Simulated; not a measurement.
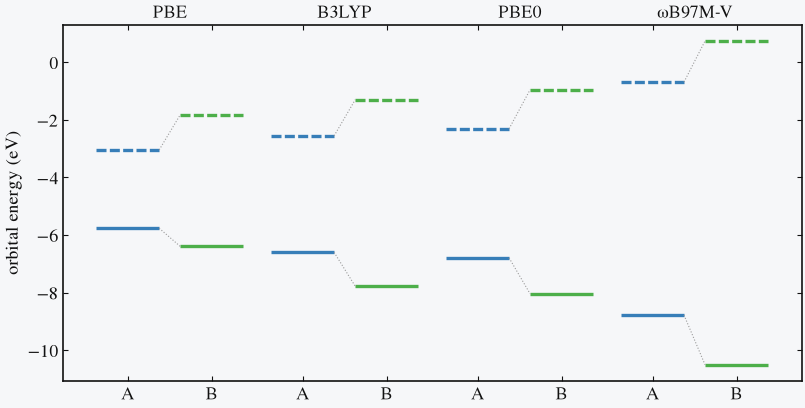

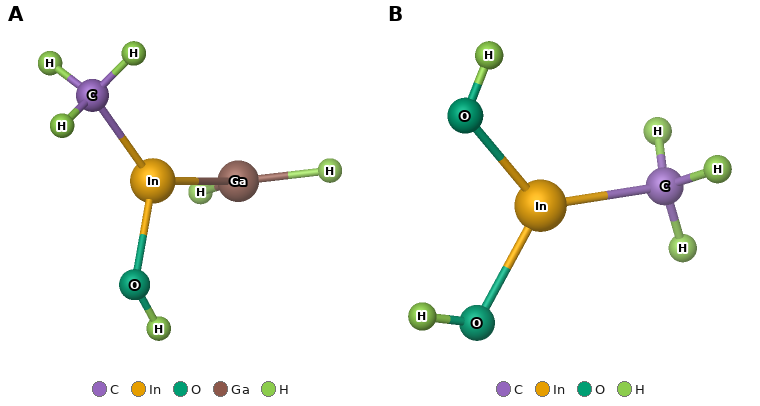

One change: A, CH₆GaInO (SMILES [CH3][In]([OH])[GaH2]), becomes B, CH₅InO₂ (SMILES [CH3][In]([OH])[OH]). GaH₂ on In is replaced by OH. HOMO (solid) and LUMO (dashed) computed in def2-TZVPP at PBE0-D4/def2-TZVP geometries, both minima by their frequencies, gas phase. Empty levels above zero depend strongly on the basis.

What does the change do to HOMO and LUMO?

PBE: the HOMO falls by 0.63 eV, the LUMO rises by 1.22 eV, and the separation goes from 2.72 to 4.57 eV. B3LYP: the HOMO falls by 1.17 eV, the LUMO rises by 1.25 eV, and the separation goes from 4.05 to 6.47 eV. PBE0: the HOMO falls by 1.25 eV, the LUMO rises by 1.36 eV, and the separation goes from 4.49 to 7.09 eV. ωB97M-V: the HOMO falls by 1.72 eV, the LUMO rises by 1.42 eV, and the separation goes from 8.10 to 11.25 eV.

Do the functionals agree on the effect?

They agree on the direction for both levels; the HOMO shift lies between −1.72 and −0.63 eV and the LUMO shift between 1.22 and 1.42 eV, while the separations themselves differ by up to 6.7 eV between functionals.

Known limits of this run: core potentials past krypton; spin-orbit coupling is left out, and with In it can shift these values.
